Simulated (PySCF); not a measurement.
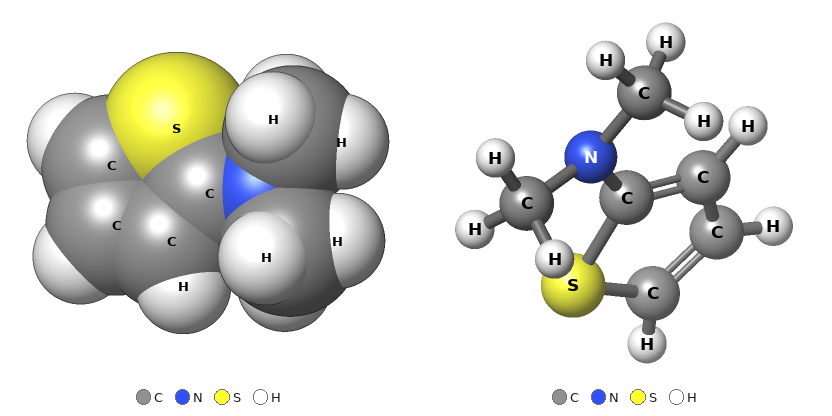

Both panels show the same species.

Give the formula.

C6H9NS, 17 atoms: 6 carbon, 9 hydrogen, 1 nitrogen and 1 sulfur.

How many bonds of each kind are drawn?

9 C–H, 3 C–N, 3 C–C, 2 C–S.

The parts below concern this one geometry. Atoms keep their numbers from picture to picture. Computed geometry: PBE0-D3(BJ)/def2-SVP optimisation. No frequency run is at hand to confirm it as a minimum.

**Shape**

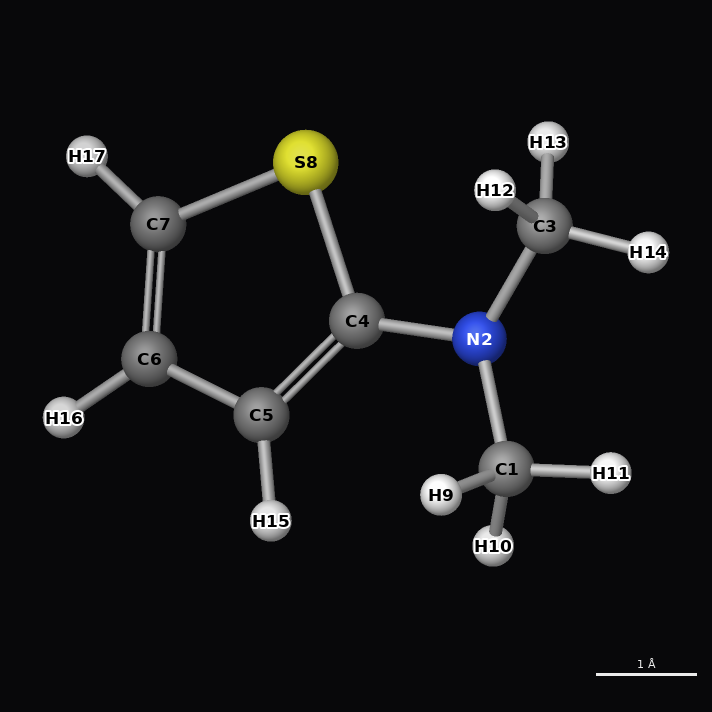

Atoms carry their numbers in the input. No frequency run is at hand to confirm it as a minimum.

Estimate the angles C1–N2–C4, N2–C1–H9, N2–C1–H10, N2–C1–H11, N2–C3–H12, N2–C3–H13, N2–C3–H14, N2–C4–C5, C3–N2–C4, C4–C5–C6, C4–S8–C7, C5–C4–S8.

```csv
angle,degrees
C1–N2–C4,116.8
N2–C1–H9,113.1
N2–C1–H10,110.3
N2–C1–H11,109.3
N2–C3–H12,113.4
N2–C3–H13,110.1
N2–C3–H14,109.4
N2–C4–C5,128.7
C3–N2–C4,118.9
C4–C5–C6,112.4
C4–S8–C7,92.0
C5–C4–S8,110.7
```

**Dipole moment**

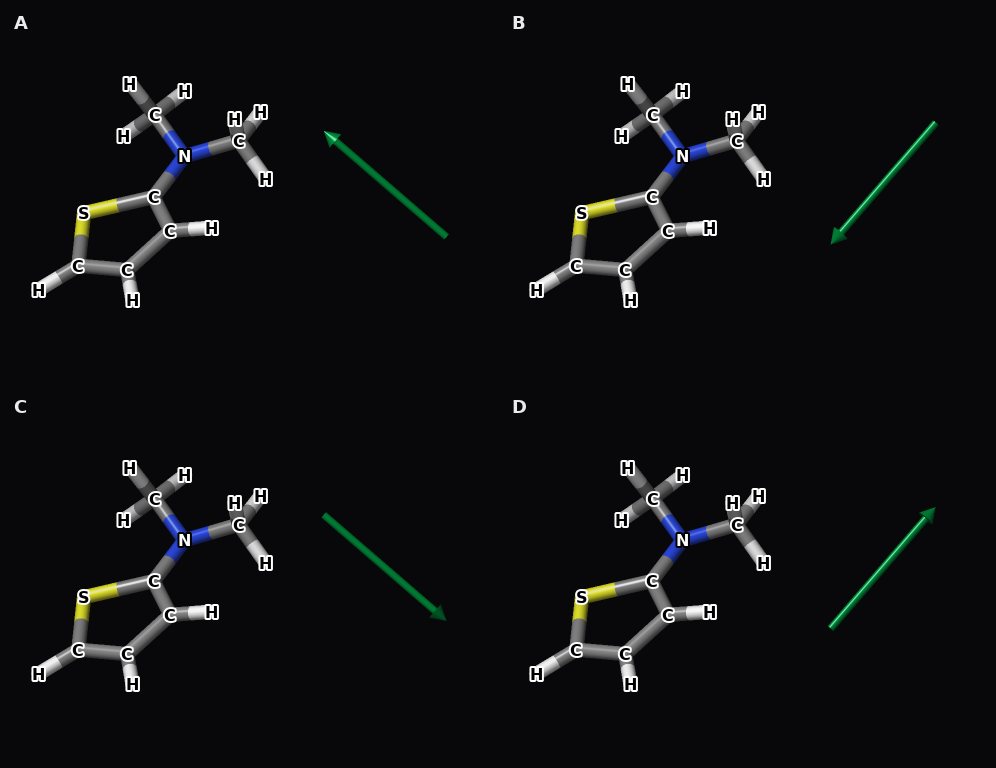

The same molecule four times, each with an arrow. No frequency run is at hand to confirm it as a minimum. Level of theory: ωB97X-D/def2-SVPD, gas phase (PySCF 2.14.0).

Which arrow points along the dipole moment, from the negative to the positive end?

D. The dipole moment is 1.91 D.

**NMR shielding**

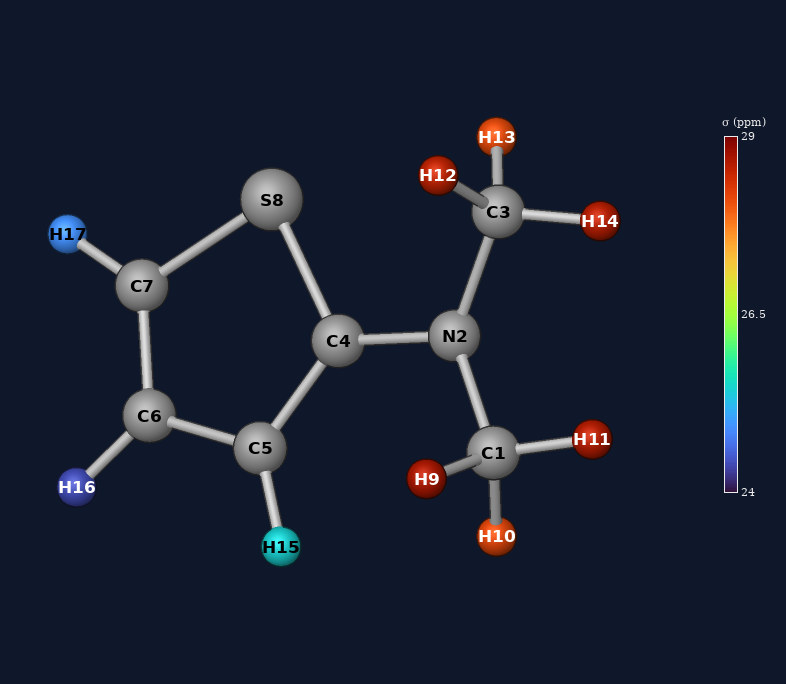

Atoms are coloured by their isotropic NMR shieldings (H only, the others grey). No frequency run is at hand to confirm it as a minimum. Level of theory: GIAO PBE0/pcSseg-1 NMR shielding, non-relativistic, IEF-PCM benzene (PySCF 2.14.0).

Give the isotropic NMR shieldings of the H atoms atom by atom.

| atom | σ (ppm) |
| --- | --- |
| H9 | 28.66 |
| H10 | 28.15 |
| H11 | 28.60 |
| H12 | 28.52 |
| H13 | 28.11 |
| H14 | 28.58 |
| H15 | 25.46 |
| H16 | 24.43 |
| H17 | 24.93 |

**Ring current**

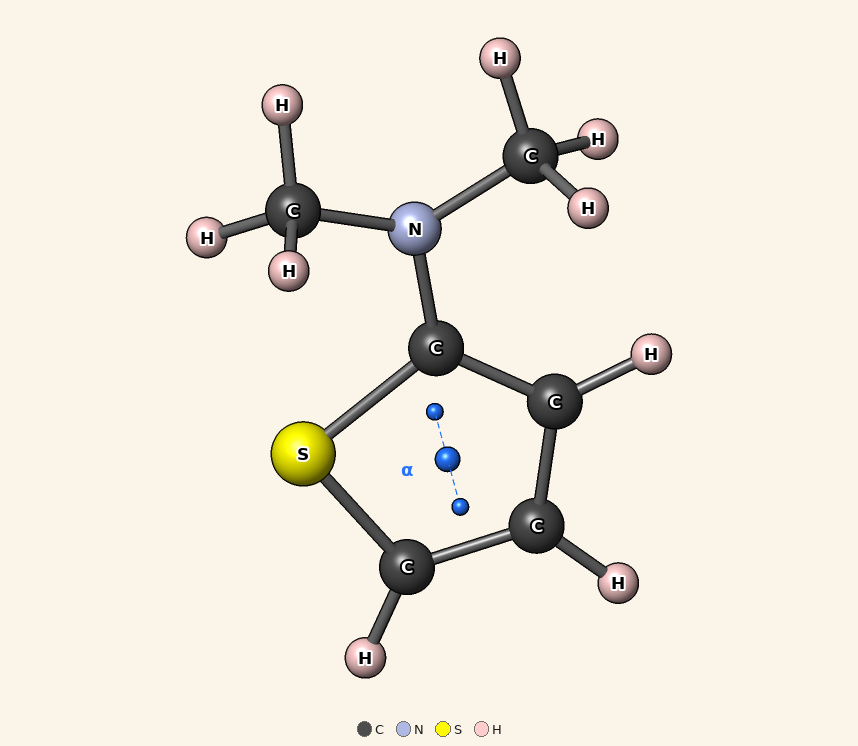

The small points mark where nucleus-independent chemical shifts (NICS) were computed: at the centre of each lettered ring and 1 Å above and below it. No frequency run is at hand to confirm it as a minimum. Method: GIAO PBE0/pcSseg-1 NMR shielding, non-relativistic, IEF-PCM benzene (PySCF 2.14.0).

Give NICS(0), NICS(1) and the out-of-plane component NICS(1)zz for each ring (means of the two sides).

| ring | members | NICS(0) | NICS(1) | NICS(1)zz |
| --- | --- | --- | --- | --- |
| α | C4S | −12.0 | −10.0 | −22.1 |

Values in ppm.

What do the values say about the ring currents?

Ring α: diatropic, as in an aromatic ring. NICS is one index among several.

Wall time of the runs with 17 atoms in the input: PBE0/pcSseg-1 NMR shielding, 29 s; TDDFT wB97X-D/def2-SVPD, 54 s; PBE0-D3(BJ)/def2-SVP geometry optimisation, 1.7 min. They ran on one thread of Intel Xeon Platinum 8488C. This isn't a like-for-like benchmark. The hosts were shared with other jobs, which can slow a run.
